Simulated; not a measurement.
## Molecular dynamics of AlHCl$_{2}$ (part 1 of 3)

- system: AlHCl$_{2}$
- method: RKS BLYP/def2-SVP

It belongs to a series of runs on one base structure; here: dynamics from the start.

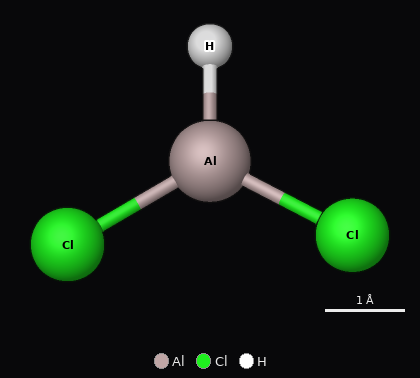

Figure 1. The starting structure (ball-and-stick view, seen at a tilt). Sticks mark near contacts. Bond lengths as drawn: Al–Cl 2.11 Å and Al–H 1.57 Å.

Key numbers:

- outcome: finished
- mean temperature over the second half: 156 K
- trajectory: 250 steps, 125 fs
- ensemble: nve
- temperature in the input: 300.0 K
- time step: 0.5 fs
- potential energy (last step): −31651.8123 eV
- mean-field energy (last step): −31651.8123 eV
- largest force (length of the vector) (last step): 0.516 eV/Å
- hardware: 1 thread of Arm Neoverse V1, 24 GiB of memory available, shared host
- wall time: 5.2 min
- peak memory: 0.095 GiB

So short a trajectory is not equilibrated.

The input:
```yaml
crystal:
  periodic: [false, false, false]
  atoms:
    - { symbol: Al, position_ang: [0.019137, 0.0, 0.011055] }
    - { symbol: Cl, position_ang: [0.042868, 0.0, 2.125156] }
    - { symbol: Cl, position_ang: [1.861861, 0.0, -1.025457] }
    - { symbol: H, position_ang: [-1.343666, 0.0, -0.775753] }
basis:
  gaussian: { orbitals: def2-SVP }
hamiltonian:
  xc: blyp
md:
  timestep: 0.5
  n_steps: 250
  ensemble: nve
  temperature: 300.0
  initial_velocities: maxwell_boltzmann
  seed: 77452
```

Launch command:
```bash
dft run input.yaml --threads 1 --pin off --max-ram 2048MiB --backend cpu --events-out ev --progress --plain --runs-dir out
```

The program's output:
```
Engine: dft, aarch64-unknown-linux-gnu
Functional definition: BLYP
  parameter beta = 0.0042
  parameter a = 0.04918
  parameter b = 0.132
  parameter c = 0.2533
  parameter d = 0.349
  exchange = b88_x(beta = beta)
  correlation = lyp_c(a = a, b = b, c = c, d = d)
641 factors; their error is unknown
mean field evaluation 1: about -31650.6816 eV, gradient 2.0e1 eV
mean field evaluation 2: about -31650.2753 eV, gradient 2.4e1 eV
mean field evaluation 4: about -31651.8626 eV, gradient 5.0e-1 eV
mean field evaluation 8: about -31651.8240 eV, gradient 1.4e-3 eV
mean field -31651.82396421 eV, -1163.1830763079 hartree, gradient 3.4e-5 eV, S^2 0.000000; 0 other end points of the search recorded, 0 dependent functions left out
the calculation of the forces begins
reference -31651.82425655 eV, -1163.1830870512 hartree; 24, 24 occupied and 35, 35 virtual orbitals, 641 factors
md step     0: t =     0.00 fs  T =   300.0 K  F+E_penalty+E_count = -31651.82396421 eV  E_kin = 0.077556 eV  conserved = -31651.74640821 eV  (24 SCF iters)
these checks for a lower state are left out or cut short: starts, cluster_reference, orbital_swaps, neighbouring_geometries, increment
641 factors; their error is unknown
mean field evaluation 16: about -31651.8235 eV, gradient 5.1e-2 eV
mean field -31651.82354265 eV, -1163.1830608157 hartree, gradient 1.5e-5 eV, S^2 0.000000; 0 other end points of the search recorded, 0 dependent functions left out
the calculation of the forces begins
reference -31651.82383482 eV, -1163.1830715530 hartree; 24, 24 occupied and 35, 35 virtual orbitals, 641 factors
md step     1: t =     0.50 fs  T =   298.4 K  F+E_penalty+E_count = -31651.82354265 eV  E_kin = 0.077138 eV  conserved = -31651.74640475 eV  (27 SCF iters)
[... from here on the SCF iterations and repeated set-up lines of each step are left out, up to the last step ...]
md step     2: t =     1.00 fs  T =   293.7 K  F+E_penalty+E_count = -31651.82232018 eV  E_kin = 0.075922 eV  conserved = -31651.74639845 eV  (28 SCF iters)
md step     3: t =     1.50 fs  T =   286.2 K  F+E_penalty+E_count = -31651.82038783 eV  E_kin = 0.073998 eV  conserved = -31651.74639031 eV  (28 SCF iters)
md step     4: t =     2.00 fs  T =   276.5 K  F+E_penalty+E_count = -31651.81786805 eV  E_kin = 0.071486 eV  conserved = -31651.74638168 eV  (27 SCF iters)
md step     5: t =     2.50 fs  T =   265.1 K  F+E_penalty+E_count = -31651.81489718 eV  E_kin = 0.068524 eV  conserved = -31651.74637292 eV  (27 SCF iters)
md step     6: t =     3.00 fs  T =   252.4 K  F+E_penalty+E_count = -31651.81160994 eV  E_kin = 0.065244 eV  conserved = -31651.74636548 eV  (26 SCF iters)
md step     7: t =     3.50 fs  T =   238.9 K  F+E_penalty+E_count = -31651.80812155 eV  E_kin = 0.061761 eV  conserved = -31651.74636013 eV  (27 SCF iters)
md step     8: t =     4.00 fs  T =   225.0 K  F+E_penalty+E_count = -31651.80451622 eV  E_kin = 0.058159 eV  conserved = -31651.74635719 eV  (26 SCF iters)
md step     9: t =     4.50 fs  T =   210.8 K  F+E_penalty+E_count = -31651.80084161 eV  E_kin = 0.054485 eV  conserved = -31651.74635651 eV  (27 SCF iters)
md step    10: t =     5.00 fs  T =   196.3 K  F+E_penalty+E_count = -31651.79711083 eV  E_kin = 0.050753 eV  conserved = -31651.74635764 eV  (28 SCF iters)
md step    11: t =     5.50 fs  T =   181.6 K  F+E_penalty+E_count = -31651.79331025 eV  E_kin = 0.046951 eV  conserved = -31651.74635937 eV  (26 SCF iters)
md step    12: t =     6.00 fs  T =   166.5 K  F+E_penalty+E_count = -31651.78941389 eV  E_kin = 0.043053 eV  conserved = -31651.74636130 eV  (28 SCF iters)
md step    13: t =     6.50 fs  T =   151.0 K  F+E_penalty+E_count = -31651.78539656 eV  E_kin = 0.039034 eV  conserved = -31651.74636212 eV  (28 SCF iters)
md step    14: t =     7.00 fs  T =   135.0 K  F+E_penalty+E_count = -31651.78124941 eV  E_kin = 0.034888 eV  conserved = -31651.74636131 eV  (28 SCF iters)
md step    15: t =     7.50 fs  T =   118.5 K  F+E_penalty+E_count = -31651.77698962 eV  E_kin = 0.030631 eV  conserved = -31651.74635835 eV  (27 SCF iters)
md step    16: t =     8.00 fs  T =   101.8 K  F+E_penalty+E_count = -31651.77266672 eV  E_kin = 0.026313 eV  conserved = -31651.74635331 eV  (21 SCF iters)
md step    17: t =     8.50 fs  T =    85.2 K  F+E_penalty+E_count = -31651.76836249 eV  E_kin = 0.022016 eV  conserved = -31651.74634651 eV  (21 SCF iters)
md step    18: t =     9.00 fs  T =    69.0 K  F+E_penalty+E_count = -31651.76418614 eV  E_kin = 0.017848 eV  conserved = -31651.74633850 eV  (25 SCF iters)
md step    19: t =     9.50 fs  T =    53.9 K  F+E_penalty+E_count = -31651.76026554 eV  E_kin = 0.013936 eV  conserved = -31651.74633002 eV  (22 SCF iters)
md step    20: t =    10.00 fs  T =    40.3 K  F+E_penalty+E_count = -31651.75673590 eV  E_kin = 0.010414 eV  conserved = -31651.74632185 eV  (21 SCF iters)
md step    21: t =    10.50 fs  T =    28.7 K  F+E_penalty+E_count = -31651.75372745 eV  E_kin = 0.007413 eV  conserved = -31651.74631473 eV  (18 SCF iters)
md step    22: t =    11.00 fs  T =    19.5 K  F+E_penalty+E_count = -31651.75135371 eV  E_kin = 0.005044 eV  conserved = -31651.74630929 eV  (18 SCF iters)
md step    23: t =    11.50 fs  T =    13.1 K  F+E_penalty+E_count = -31651.74970143 eV  E_kin = 0.003395 eV  conserved = -31651.74630599 eV  (17 SCF iters)
md step    24: t =    12.00 fs  T =     9.7 K  F+E_penalty+E_count = -31651.74882318 eV  E_kin = 0.002518 eV  conserved = -31651.74630510 eV  (18 SCF iters)
md step    25: t =    12.50 fs  T =     9.4 K  F+E_penalty+E_count = -31651.74873314 eV  E_kin = 0.002426 eV  conserved = -31651.74630668 eV  (17 SCF iters)
md step    26: t =    13.00 fs  T =    12.0 K  F+E_penalty+E_count = -31651.74940643 eV  E_kin = 0.003096 eV  conserved = -31651.74631051 eV  (19 SCF iters)
md step    27: t =    13.50 fs  T =    17.3 K  F+E_penalty+E_count = -31651.75078209 eV  E_kin = 0.004466 eV  conserved = -31651.74631622 eV  (18 SCF iters)
md step    28: t =    14.00 fs  T =    24.9 K  F+E_penalty+E_count = -31651.75276939 eV  E_kin = 0.006446 eV  conserved = -31651.74632323 eV  (19 SCF iters)
md step    29: t =    14.50 fs  T =    34.5 K  F+E_penalty+E_count = -31651.75525704 eV  E_kin = 0.008926 eV  conserved = -31651.74633083 eV  (20 SCF iters)
md step    30: t =    15.00 fs  T =    45.6 K  F+E_penalty+E_count = -31651.75812448 eV  E_kin = 0.011786 eV  conserved = -31651.74633825 eV  (21 SCF iters)
md step    31: t =    15.50 fs  T =    57.7 K  F+E_penalty+E_count = -31651.76125411 eV  E_kin = 0.014909 eV  conserved = -31651.74634473 eV  (20 SCF iters)
md step    32: t =    16.00 fs  T =    70.4 K  F+E_penalty+E_count = -31651.76454313 eV  E_kin = 0.018193 eV  conserved = -31651.74634964 eV  (21 SCF iters)
md step    33: t =    16.50 fs  T =    83.4 K  F+E_penalty+E_count = -31651.76791336 eV  E_kin = 0.021561 eV  conserved = -31651.74635258 eV  (20 SCF iters)
md step    34: t =    17.00 fs  T =    96.6 K  F+E_penalty+E_count = -31651.77131729 eV  E_kin = 0.024964 eV  conserved = -31651.74635335 eV  (21 SCF iters)
md step    35: t =    17.50 fs  T =   109.8 K  F+E_penalty+E_count = -31651.77473988 eV  E_kin = 0.028387 eV  conserved = -31651.74635242 eV  (28 SCF iters)
md step    36: t =    18.00 fs  T =   123.2 K  F+E_penalty+E_count = -31651.77819365 eV  E_kin = 0.031843 eV  conserved = -31651.74635030 eV  (28 SCF iters)
md step    37: t =    18.50 fs  T =   136.8 K  F+E_penalty+E_count = -31651.78170962 eV  E_kin = 0.035362 eV  conserved = -31651.74634811 eV  (27 SCF iters)
md step    38: t =    19.00 fs  T =   150.8 K  F+E_penalty+E_count = -31651.78532246 eV  E_kin = 0.038976 eV  conserved = -31651.74634642 eV  (28 SCF iters)
md step    39: t =    19.50 fs  T =   165.2 K  F+E_penalty+E_count = -31651.78905602 eV  E_kin = 0.042710 eV  conserved = -31651.74634642 eV  (27 SCF iters)
md step    40: t =    20.00 fs  T =   180.1 K  F+E_penalty+E_count = -31651.79290756 eV  E_kin = 0.046559 eV  conserved = -31651.74634876 eV  (27 SCF iters)
md step    41: t =    20.50 fs  T =   195.3 K  F+E_penalty+E_count = -31651.79683742 eV  E_kin = 0.050484 eV  conserved = -31651.74635390 eV  (24 SCF iters)
md step    42: t =    21.00 fs  T =   210.4 K  F+E_penalty+E_count = -31651.80076407 eV  E_kin = 0.054403 eV  conserved = -31651.74636156 eV  (26 SCF iters)
md step    43: t =    21.50 fs  T =   225.1 K  F+E_penalty+E_count = -31651.80456763 eV  E_kin = 0.058197 eV  conserved = -31651.74637110 eV  (27 SCF iters)
md step    44: t =    22.00 fs  T =   238.7 K  F+E_penalty+E_count = -31651.80810030 eV  E_kin = 0.061719 eV  conserved = -31651.74638147 eV  (27 SCF iters)
md step    45: t =    22.50 fs  T =   250.7 K  F+E_penalty+E_count = -31651.81120232 eV  E_kin = 0.064811 eV  conserved = -31651.74639123 eV  (27 SCF iters)
md step    46: t =    23.00 fs  T =   260.4 K  F+E_penalty+E_count = -31651.81372171 eV  E_kin = 0.067322 eV  conserved = -31651.74639963 eV  (27 SCF iters)
md step    47: t =    23.50 fs  T =   267.4 K  F+E_penalty+E_count = -31651.81553143 eV  E_kin = 0.069126 eV  conserved = -31651.74640543 eV  (27 SCF iters)
md step    48: t =    24.00 fs  T =   271.3 K  F+E_penalty+E_count = -31651.81654551 eV  E_kin = 0.070137 eV  conserved = -31651.74640811 eV  (27 SCF iters)
md step    49: t =    24.50 fs  T =   272.0 K  F+E_penalty+E_count = -31651.81672817 eV  E_kin = 0.070321 eV  conserved = -31651.74640739 eV  (28 SCF iters)
md step    50: t =    25.00 fs  T =   269.6 K  F+E_penalty+E_count = -31651.81609719 eV  E_kin = 0.069694 eV  conserved = -31651.74640351 eV  (27 SCF iters)
md step    51: t =    25.50 fs  T =   264.3 K  F+E_penalty+E_count = -31651.81472052 eV  E_kin = 0.068324 eV  conserved = -31651.74639699 eV  (27 SCF iters)
md step    52: t =    26.00 fs  T =   256.5 K  F+E_penalty+E_count = -31651.81270769 eV  E_kin = 0.066319 eV  conserved = -31651.74638859 eV  (28 SCF iters)
md step    53: t =    26.50 fs  T =   246.9 K  F+E_penalty+E_count = -31651.81019730 eV  E_kin = 0.063818 eV  conserved = -31651.74637926 eV  (28 SCF iters)
md step    54: t =    27.00 fs  T =   235.9 K  F+E_penalty+E_count = -31651.80734239 eV  E_kin = 0.060972 eV  conserved = -31651.74636990 eV  (27 SCF iters)
md step    55: t =    27.50 fs  T =   224.1 K  F+E_penalty+E_count = -31651.80429562 eV  E_kin = 0.057934 eV  conserved = -31651.74636137 eV  (27 SCF iters)
md step    56: t =    28.00 fs  T =   212.1 K  F+E_penalty+E_count = -31651.80119564 eV  E_kin = 0.054841 eV  conserved = -31651.74635453 eV  (26 SCF iters)
md step    57: t =    28.50 fs  T =   200.4 K  F+E_penalty+E_count = -31651.79815508 eV  E_kin = 0.051805 eV  conserved = -31651.74634959 eV  (25 SCF iters)
md step    58: t =    29.00 fs  T =   189.2 K  F+E_penalty+E_count = -31651.79525333 eV  E_kin = 0.048906 eV  conserved = -31651.74634699 eV  (26 SCF iters)
md step    59: t =    29.50 fs  T =   178.7 K  F+E_penalty+E_count = -31651.79253146 eV  E_kin = 0.046185 eV  conserved = -31651.74634674 eV  (25 SCF iters)
md step    60: t =    30.00 fs  T =   168.8 K  F+E_penalty+E_count = -31651.78999199 eV  E_kin = 0.043643 eV  conserved = -31651.74634865 eV  (28 SCF iters)
md step    61: t =    30.50 fs  T =   159.6 K  F+E_penalty+E_count = -31651.78760260 eV  E_kin = 0.041250 eV  conserved = -31651.74635224 eV  (27 SCF iters)
md step    62: t =    31.00 fs  T =   150.7 K  F+E_penalty+E_count = -31651.78530367 eV  E_kin = 0.038947 eV  conserved = -31651.74635690 eV  (28 SCF iters)
md step    63: t =    31.50 fs  T =   141.8 K  F+E_penalty+E_count = -31651.78301915 eV  E_kin = 0.036657 eV  conserved = -31651.74636173 eV  (27 SCF iters)
md step    64: t =    32.00 fs  T =   132.7 K  F+E_penalty+E_count = -31651.78067022 eV  E_kin = 0.034304 eV  conserved = -31651.74636584 eV  (27 SCF iters)
md step    65: t =    32.50 fs  T =   123.1 K  F+E_penalty+E_count = -31651.77819002 eV  E_kin = 0.031822 eV  conserved = -31651.74636831 eV  (27 SCF iters)
md step    66: t =    33.00 fs  T =   112.8 K  F+E_penalty+E_count = -31651.77553847 eV  E_kin = 0.029170 eV  conserved = -31651.74636844 eV  (27 SCF iters)
md step    67: t =    33.50 fs  T =   101.9 K  F+E_penalty+E_count = -31651.77271438 eV  E_kin = 0.026349 eV  conserved = -31651.74636553 eV  (27 SCF iters)
md step    68: t =    34.00 fs  T =    90.5 K  F+E_penalty+E_count = -31651.76976424 eV  E_kin = 0.023405 eV  conserved = -31651.74635940 eV  (28 SCF iters)
md step    69: t =    34.50 fs  T =    79.0 K  F+E_penalty+E_count = -31651.76678449 eV  E_kin = 0.020434 eV  conserved = -31651.74635054 eV  (22 SCF iters)
md step    70: t =    35.00 fs  T =    68.0 K  F+E_penalty+E_count = -31651.76391618 eV  E_kin = 0.017576 eV  conserved = -31651.74633989 eV  (22 SCF iters)
md step    71: t =    35.50 fs  T =    58.0 K  F+E_penalty+E_count = -31651.76133164 eV  E_kin = 0.015003 eV  conserved = -31651.74632820 eV  (21 SCF iters)
md step    72: t =    36.00 fs  T =    49.9 K  F+E_penalty+E_count = -31651.75921628 eV  E_kin = 0.012899 eV  conserved = -31651.74631721 eV  (21 SCF iters)
md step    73: t =    36.50 fs  T =    44.2 K  F+E_penalty+E_count = -31651.75774407 eV  E_kin = 0.011436 eV  conserved = -31651.74630844 eV  (19 SCF iters)
md step    74: t =    37.00 fs  T =    41.6 K  F+E_penalty+E_count = -31651.75705354 eV  E_kin = 0.010750 eV  conserved = -31651.74630320 eV  (19 SCF iters)
md step    75: t =    37.50 fs  T =    42.3 K  F+E_penalty+E_count = -31651.75722720 eV  E_kin = 0.010925 eV  conserved = -31651.74630236 eV  (18 SCF iters)
md step    76: t =    38.00 fs  T =    46.3 K  F+E_penalty+E_count = -31651.75827826 eV  E_kin = 0.011972 eV  conserved = -31651.74630611 eV  (18 SCF iters)
md step    77: t =    38.50 fs  T =    53.5 K  F+E_penalty+E_count = -31651.76014740 eV  E_kin = 0.013833 eV  conserved = -31651.74631399 eV  (19 SCF iters)
md step    78: t =    39.00 fs  T =    63.4 K  F+E_penalty+E_count = -31651.76271020 eV  E_kin = 0.016385 eV  conserved = -31651.74632492 eV  (21 SCF iters)
md step    79: t =    39.50 fs  T =    75.3 K  F+E_penalty+E_count = -31651.76579381 eV  E_kin = 0.019456 eV  conserved = -31651.74633745 eV  (22 SCF iters)
md step    80: t =    40.00 fs  T =    88.4 K  F+E_penalty+E_count = -31651.76919964 eV  E_kin = 0.022850 eV  conserved = -31651.74634979 eV  (22 SCF iters)
md step    81: t =    40.50 fs  T =   102.0 K  F+E_penalty+E_count = -31651.77272916 eV  E_kin = 0.026368 eV  conserved = -31651.74636092 eV  (25 SCF iters)
md step    82: t =    41.00 fs  T =   115.4 K  F+E_penalty+E_count = -31651.77620553 eV  E_kin = 0.029836 eV  conserved = -31651.74636951 eV  (28 SCF iters)
md step    83: t =    41.50 fs  T =   128.1 K  F+E_penalty+E_count = -31651.77949236 eV  E_kin = 0.033117 eV  conserved = -31651.74637493 eV  (27 SCF iters)
md step    84: t =    42.00 fs  T =   139.7 K  F+E_penalty+E_count = -31651.78250370 eV  E_kin = 0.036127 eV  conserved = -31651.74637702 eV  (28 SCF iters)
md step    85: t =    42.50 fs  T =   150.2 K  F+E_penalty+E_count = -31651.78520675 eV  E_kin = 0.038831 eV  conserved = -31651.74637610 eV  (28 SCF iters)
md step    86: t =    43.00 fs  T =   159.5 K  F+E_penalty+E_count = -31651.78761721 eV  E_kin = 0.041244 eV  conserved = -31651.74637280 eV  (28 SCF iters)
md step    87: t =    43.50 fs  T =   168.0 K  F+E_penalty+E_count = -31651.78978911 eV  E_kin = 0.043421 eV  conserved = -31651.74636799 eV  (27 SCF iters)
md step    88: t =    44.00 fs  T =   175.8 K  F+E_penalty+E_count = -31651.79180106 eV  E_kin = 0.045438 eV  conserved = -31651.74636262 eV  (27 SCF iters)
md step    89: t =    44.50 fs  T =   183.3 K  F+E_penalty+E_count = -31651.79374095 eV  E_kin = 0.047383 eV  conserved = -31651.74635761 eV  (27 SCF iters)
md step    90: t =    45.00 fs  T =   190.8 K  F+E_penalty+E_count = -31651.79569090 eV  E_kin = 0.049337 eV  conserved = -31651.74635363 eV  (28 SCF iters)
md step    91: t =    45.50 fs  T =   198.7 K  F+E_penalty+E_count = -31651.79771451 eV  E_kin = 0.051363 eV  conserved = -31651.74635159 eV  (27 SCF iters)
md step    92: t =    46.00 fs  T =   206.9 K  F+E_penalty+E_count = -31651.79984576 eV  E_kin = 0.053494 eV  conserved = -31651.74635176 eV  (28 SCF iters)
md step    93: t =    46.50 fs  T =   215.6 K  F+E_penalty+E_count = -31651.80208283 eV  E_kin = 0.055729 eV  conserved = -31651.74635429 eV  (28 SCF iters)
md step    94: t =    47.00 fs  T =   224.5 K  F+E_penalty+E_count = -31651.80438516 eV  E_kin = 0.058026 eV  conserved = -31651.74635908 eV  (26 SCF iters)
md step    95: t =    47.50 fs  T =   233.3 K  F+E_penalty+E_count = -31651.80667490 eV  E_kin = 0.060309 eV  conserved = -31651.74636582 eV  (26 SCF iters)
md step    96: t =    48.00 fs  T =   241.6 K  F+E_penalty+E_count = -31651.80884224 eV  E_kin = 0.062468 eV  conserved = -31651.74637395 eV  (27 SCF iters)
md step    97: t =    48.50 fs  T =   249.0 K  F+E_penalty+E_count = -31651.81075447 eV  E_kin = 0.064372 eV  conserved = -31651.74638268 eV  (27 SCF iters)
md step    98: t =    49.00 fs  T =   254.8 K  F+E_penalty+E_count = -31651.81226823 eV  E_kin = 0.065877 eV  conserved = -31651.74639112 eV  (28 SCF iters)
md step    99: t =    49.50 fs  T =   258.6 K  F+E_penalty+E_count = -31651.81324376 eV  E_kin = 0.066845 eV  conserved = -31651.74639837 eV  (27 SCF iters)
md step   100: t =    50.00 fs  T =   259.8 K  F+E_penalty+E_count = -31651.81356001 eV  E_kin = 0.067157 eV  conserved = -31651.74640348 eV  (23 SCF iters)
md step   101: t =    50.50 fs  T =   258.1 K  F+E_penalty+E_count = -31651.81312923 eV  E_kin = 0.066723 eV  conserved = -31651.74640576 eV  (28 SCF iters)
md step   102: t =    51.00 fs  T =   253.4 K  F+E_penalty+E_count = -31651.81190869 eV  E_kin = 0.065504 eV  conserved = -31651.74640471 eV  (28 SCF iters)
md step   103: t =    51.50 fs  T =   245.7 K  F+E_penalty+E_count = -31651.80990839 eV  E_kin = 0.063508 eV  conserved = -31651.74640024 eV  (28 SCF iters)
md step   104: t =    52.00 fs  T =   235.2 K  F+E_penalty+E_count = -31651.80719264 eV  E_kin = 0.060800 eV  conserved = -31651.74639257 eV  (27 SCF iters)
md step   105: t =    52.50 fs  T =   222.4 K  F+E_penalty+E_count = -31651.80387540 eV  E_kin = 0.057493 eV  conserved = -31651.74638264 eV  (27 SCF iters)
md step   106: t =    53.00 fs  T =   207.9 K  F+E_penalty+E_count = -31651.80010846 eV  E_kin = 0.053737 eV  conserved = -31651.74637183 eV  (27 SCF iters)
md step   107: t =    53.50 fs  T =   192.3 K  F+E_penalty+E_count = -31651.79606323 eV  E_kin = 0.049703 eV  conserved = -31651.74636067 eV  (28 SCF iters)
md step   108: t =    54.00 fs  T =   176.2 K  F+E_penalty+E_count = -31651.79191289 eV  E_kin = 0.045562 eV  conserved = -31651.74635079 eV  (28 SCF iters)
md step   109: t =    54.50 fs  T =   160.4 K  F+E_penalty+E_count = -31651.78781120 eV  E_kin = 0.041468 eV  conserved = -31651.74634323 eV  (27 SCF iters)
md step   110: t =    55.00 fs  T =   145.2 K  F+E_penalty+E_count = -31651.78387670 eV  E_kin = 0.037538 eV  conserved = -31651.74633860 eV  (28 SCF iters)
md step   111: t =    55.50 fs  T =   130.9 K  F+E_penalty+E_count = -31651.78018294 eV  E_kin = 0.033846 eV  conserved = -31651.74633701 eV  (27 SCF iters)
md step   112: t =    56.00 fs  T =   117.7 K  F+E_penalty+E_count = -31651.77675680 eV  E_kin = 0.030419 eV  conserved = -31651.74633801 eV  (28 SCF iters)
md step   113: t =    56.50 fs  T =   105.4 K  F+E_penalty+E_count = -31651.77358468 eV  E_kin = 0.027244 eV  conserved = -31651.74634079 eV  (21 SCF iters)
md step   114: t =    57.00 fs  T =    93.9 K  F+E_penalty+E_count = -31651.77062502 eV  E_kin = 0.024281 eV  conserved = -31651.74634405 eV  (21 SCF iters)
md step   115: t =    57.50 fs  T =    83.1 K  F+E_penalty+E_count = -31651.76782553 eV  E_kin = 0.021478 eV  conserved = -31651.74634715 eV  (21 SCF iters)
md step   116: t =    58.00 fs  T =    72.7 K  F+E_penalty+E_count = -31651.76513871 eV  E_kin = 0.018790 eV  conserved = -31651.74634894 eV  (21 SCF iters)
md step   117: t =    58.50 fs  T =    62.6 K  F+E_penalty+E_count = -31651.76253731 eV  E_kin = 0.016188 eV  conserved = -31651.74634891 eV  (20 SCF iters)
md step   118: t =    59.00 fs  T =    52.9 K  F+E_penalty+E_count = -31651.76002339 eV  E_kin = 0.013677 eV  conserved = -31651.74634663 eV  (21 SCF iters)
md step   119: t =    59.50 fs  T =    43.7 K  F+E_penalty+E_count = -31651.75763292 eV  E_kin = 0.011291 eV  conserved = -31651.74634240 eV  (24 SCF iters)
md step   120: t =    60.00 fs  T =    35.2 K  F+E_penalty+E_count = -31651.75543335 eV  E_kin = 0.009097 eV  conserved = -31651.74633653 eV  (21 SCF iters)
```
